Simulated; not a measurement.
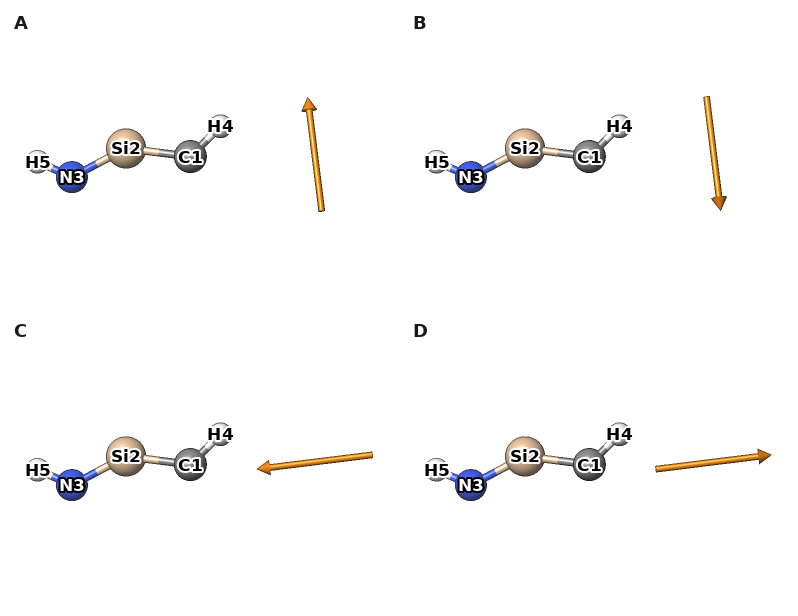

The same molecule four times, each with an arrow. Charge 0, doublet. Computed geometry: PBE0-D4/def2-TZVP optimisation. No frequency run is at hand to confirm it as a minimum. Level of theory: UKS PBE0-D4/def2-TZVP.

> Which arrow points along the dipole moment, from the negative to the positive end?

A. The dipole moment is 2.55 D; it points from the side of C1, N3 to the side of Si2, H4, H5 (the outermost atoms at the two ends).

Run time: the PBE0-D4/def2-TZVP relaxation behind this (5 atoms in its input) needed 65 s of wall time on 2 threads of Arm Neoverse V1. The host was shared, and the program was a development build.
